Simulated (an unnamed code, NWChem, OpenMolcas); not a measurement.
# Exact exchange and the HOMO–LUMO gap of GaH2O2F

GaH2O2F: 6 atoms, total charge 0, spin state singlet. As SMILES, `[OH][Ga]([OH])[F]`. Geometry: relaxed at PBE0-D4/def2-TZVP. This is one conformer, not always the lowest.

The HOMO–LUMO gap y, in eV, basis 6-31G(d); a is the functional's share of exact exchange. Programs: unnamed code, NWChem 7.3.0, OpenMolcas 26.06.

| functional | program | a | y (eV) |
| --- | --- | --- | --- |
| TPSS | OpenMolcas | 0 | 5.32 |
| revPBE | OpenMolcas | 0 | 5.06 |
| B3LYP | unnamed code | 0.2 | 7.08 |
| PBE0 | NWChem | 0.25 | ? |
| BHLYP | OpenMolcas | 0.5 | 10.26 |

Problem. Fit y = c + s·a to the known rows and predict PBE0.

Solution. 
1. Means of the 4 rows: a = 0.1750, y = 6.930.
2. Σ(Δa)² = 0.1675, Σ(Δa·Δy) = 1.695, so the slope is 1.695/0.1675 = 10.119.
3. Intercept: 6.930 − (10.119) × 0.1750 = 5.159. The largest residual of the fit is 0.16.
4. PBE0: 5.159 + (10.119) × 0.25 = 7.69 eV.

The run gave 7.77 eV, so the prediction is off by -0.08 eV, within the largest residual. Exact exchange lowers occupied levels and raises empty ones. The rows mix families of semi-local functionals, which the line can't see.

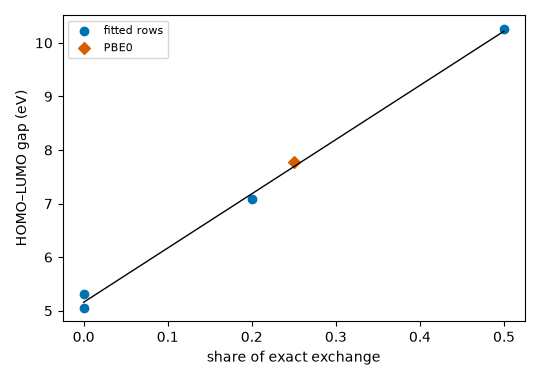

The fitted line, with the withheld row.

Wall-clock times with 6 atoms in the input: unnamed code, 4.2 s on one thread of AMD EPYC 9R45 (Zen 5). Each time covers all that its run computed. The hosts were shared, so the times are rough. The unnamed code was a development build.
